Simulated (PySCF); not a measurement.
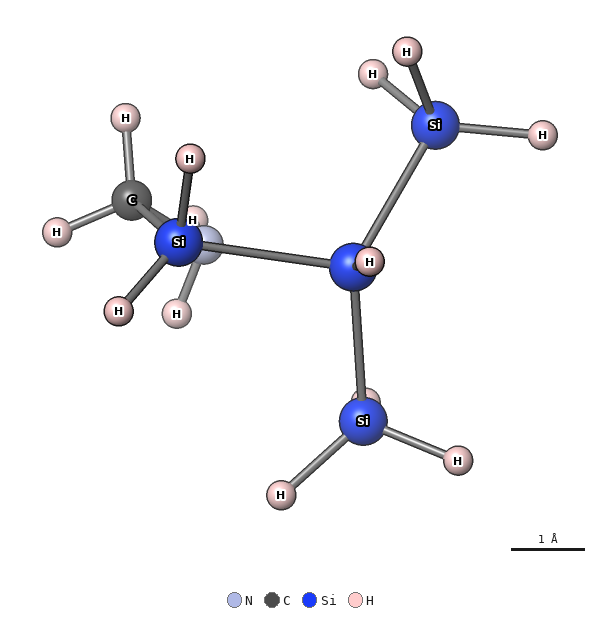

**Figure 1.** The input geometry (ball-and-stick view, seen at a tilt).

## Run report: CH₁₃NSi₄, NMR shielding calculation

The run: NMR shielding calculation of CH₁₃NSi₄, SMILES NC[SiH2][SiH]([SiH3])[SiH3]. Method and program: GIAO PBE0/pcSseg-1 NMR shielding, non-relativistic, gas phase (PySCF 2.14.0).

The geometry comes from this level: GFN2-xTB, MD frame at 250 fs, 600 K. It belongs to a series of runs on one base structure; here: MD frame at 250 fs, 600 K. Figures and captions count atoms from 1; the log counts them from 0 in places.

**Input**
```
{"job": {"kind": "nmr", "xc": "PBE0", "basis": "pcSseg-1", "pop": false}, "charge": 0, "multiplicity": 1}
N     -1.682300     0.016100    -0.736200
C     -2.154200     0.364900     0.704800
Si    -0.742000    -0.213000     1.819700
Si     1.255200    -0.099800     0.407300
Si     1.219700    -2.087600    -0.763500
Si     1.612700     2.078400    -0.562200
H     -1.994800    -0.961100    -0.904600
H     -2.286300     0.390500    -1.451000
H     -3.031900    -0.242400     1.033600
H     -2.451500     1.473500     0.750100
H     -0.291100     0.870700     2.780700
H     -1.023900    -1.342900     2.669200
H      2.192800    -0.107200     1.754600
H      2.614500    -2.416300    -1.072100
H      0.594600    -1.729400    -1.934500
H      0.480600    -3.304000    -0.171600
H      2.930300     2.203500    -1.227900
H      0.372500     2.682900    -0.844900
H      1.751900     2.905800     0.915500
```

The first line tells a small driver script what to run in PySCF; the rest is the geometry in Å.

Hardware: 1 CPU thread, shared host.

Run as:
```bash
OMP_NUM_THREADS=1 python <driver script> task.json out
```

**The program's output**
```
coarse grid: 16704 points
cycle   1  E = -1257.8406361838  dE = -2.418e-01  |g| = 3.386e-01  |ddm| = 3.762e+00
cycle   2  E = -1257.8358440607  dE =  4.792e-03  |g| = 3.828e-01  |ddm| = 7.687e-01
cycle   3  E = -1257.8691332121  dE = -3.329e-02  |g| = 6.481e-02  |ddm| = 4.260e-01
cycle   4  E = -1257.8700205242  dE = -8.873e-04  |g| = 1.508e-02  |ddm| = 7.990e-02
cycle   5  E = -1257.8700779604  dE = -5.744e-05  |g| = 6.188e-03  |ddm| = 2.789e-02
cycle   6  E = -1257.8700881060  dE = -1.015e-05  |g| = 1.377e-03  |ddm| = 7.559e-03
cycle   7  E = -1257.8700886628  dE = -5.568e-07  |g| = 2.372e-04  |ddm| = 2.082e-03
final grid: 139744 points
cycle   8  E = -1257.8990602408  dE = -2.027e-05  |g| = 5.818e-03  |ddm| = 2.043e-02
cycle   9  E = -1257.8990542136  dE =  6.027e-06  |g| = 7.536e-03  |ddm| = 1.224e-02
cycle  10  E = -1257.8990678235  dE = -1.361e-05  |g| = 5.519e-04  |ddm| = 7.341e-03
cycle  11  E = -1257.8990678764  dE = -5.291e-08  |g| = 2.085e-04  |ddm| = 7.581e-04
cycle  12  E = -1257.8990678861  dE = -9.649e-09  |g| = 4.347e-05  |ddm| = 1.890e-04
cycle  13  E = -1257.8990678865  dE = -4.502e-10  |g| = 8.787e-06  |ddm| = 7.107e-05
```

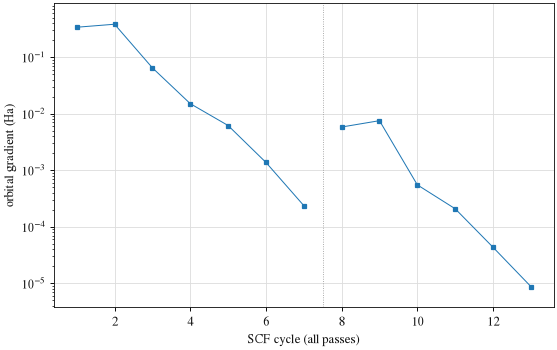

**Figure 2.** Convergence of the self-consistent field: orbital gradient against the SCF cycle. The dotted line marks the change from a coarse to the final integration grid. The first 7 cycles use a coarse grid, the final grid takes over at cycle 8, and the field converges after 13 cycles in all.

```
converged SCF energy = -1257.8990678865

GIAO shielding tensors (ppm)
atom      isotropic    diamagn.    paramagn.     s11        s22        s33       span
  0 N      218.372     312.982     -94.609    191.665    219.229    244.223     52.558
  1 C      154.631     247.724     -93.093    128.975    143.143    191.775     62.800
  2 Si     390.462     881.206    -490.744    308.204    375.832    487.351    179.147
  3 Si     466.998     880.494    -413.496    410.264    443.678    547.051    136.787
  4 Si     452.936     880.515    -427.579    409.388    463.494    485.927     76.540
  5 Si     446.947     879.542    -432.596    403.538    433.159    504.143    100.605
  6 H       30.908      32.276      -1.368     26.371     27.329     39.023     12.652
  7 H       30.841      31.679      -0.838     24.383     26.224     41.916     17.533
  8 H       28.504      27.921       0.583     23.536     26.900     35.076     11.540
  9 H       28.115      28.017       0.099     23.902     25.875     34.570     10.668
 10 H       26.202      30.284      -4.082     22.795     24.737     31.075      8.280
 11 H       27.584      31.027      -3.442     24.072     25.676     33.005      8.933
 12 H       26.368      28.825      -2.457     23.104     24.013     31.985      8.881
 13 H       27.639      29.222      -1.583     23.246     25.510     34.161     10.915
 14 H       29.094      31.800      -2.706     25.915     28.124     33.242      7.327
 15 H       27.198      28.764      -1.566     23.568     25.798     32.229      8.661
 16 H       27.035      28.019      -0.983     23.207     24.553     33.346     10.139
 17 H       27.806      30.648      -2.842     23.332     27.372     32.713      9.380
 18 H       25.184      26.784      -1.600     22.127     23.937     29.487      7.360
```

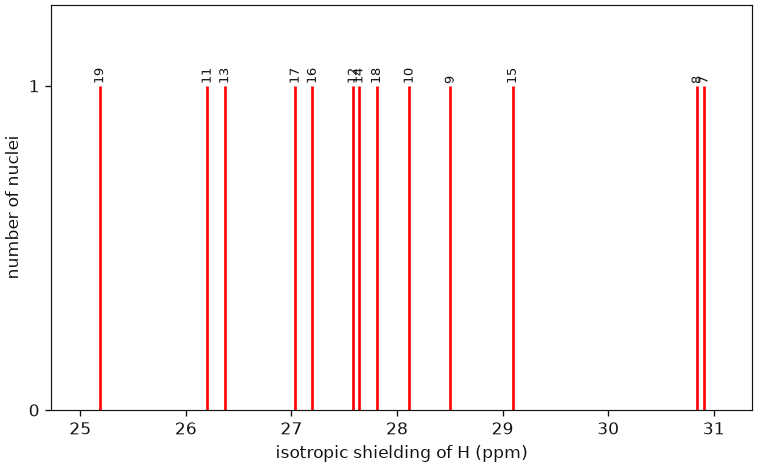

**Figure 3.** Isotropic shieldings of the hydrogen nuclei in this fixed geometry, labelled by atom number; shielding grows to the right, so chemical shift grows to the left. The least shielded is H19 (25.2 ppm), the most shielded H7 (30.9 ppm).

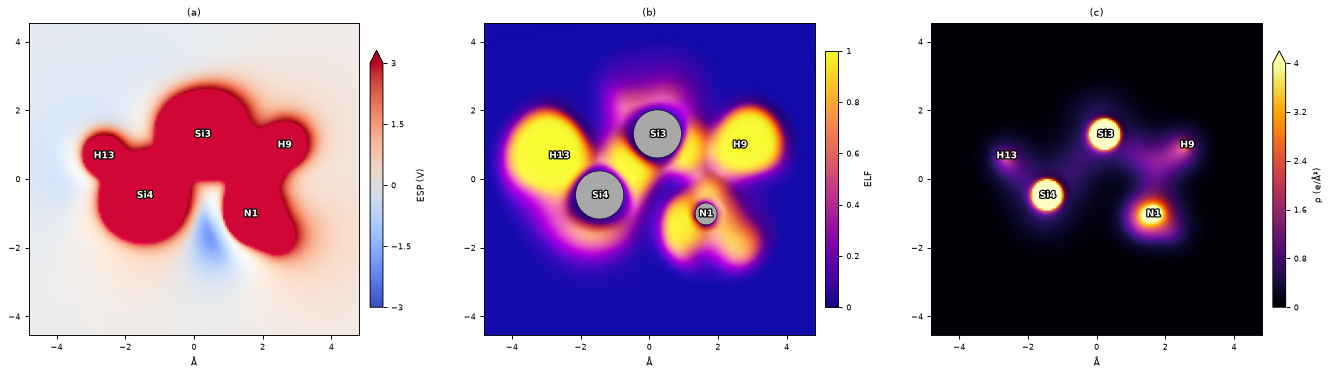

**Figure 4.** (a) electrostatic potential; (b) ELF; (c) total electron density on the plane of atoms Si3, Si4 and H13. Grey discs, where drawn, cover atomic cores. Atoms in the plane: N, Si and H.

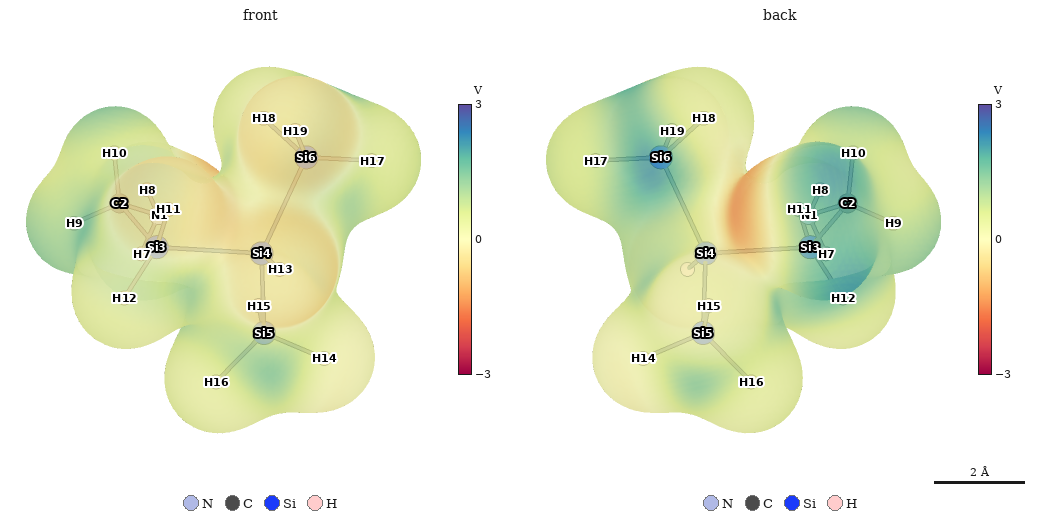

**Figure 5.** The electrostatic potential painted on the density surface at 0.004 e/bohr³, seen at a tilt and from behind; the colour scale runs from red (negative) to blue (positive). Its dipole moment is 3.45 D.

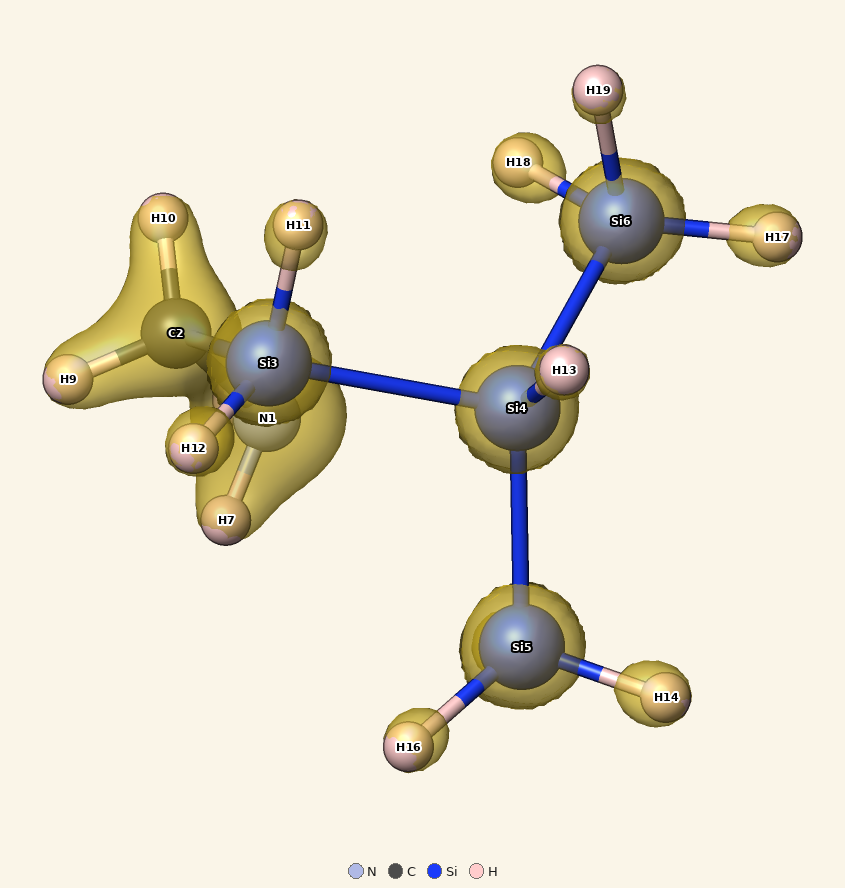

**Figure 6.** Isosurface of the total electron density at 1 e/Å³ (yellow), seen face on. At this value the surface falls into 14 separate pieces. It is pinched off along the C–Si (1.89 Å) and Si–Si (2.31 Å) contacts. On the grid the lowest density along these lines, outside the cores, is 1.5 e/Å³ (C–N, 1.56 Å), 0.79 e/Å³ (C–Si, 1.89 Å), 0.64 e/Å³ (Si–Si, 2.31 Å) and 2.3 e/Å³ (N–H, 1.01 Å).

**Results in brief**

```csv
quantity,value
outcome,converged
total energy,−1257.899068 hartree
HOMO,−6.87 eV
LUMO,−0.66 eV
dipole moment,3.45 D
"isotropic shielding, N",218.4 ppm
"isotropic shielding, C",154.6 ppm
"isotropic shielding, Si",390.5 to 467.0 ppm
"isotropic shielding, H",25.2 to 30.9 ppm
wall time,1.8 min
peak memory,0.9 GiB
```
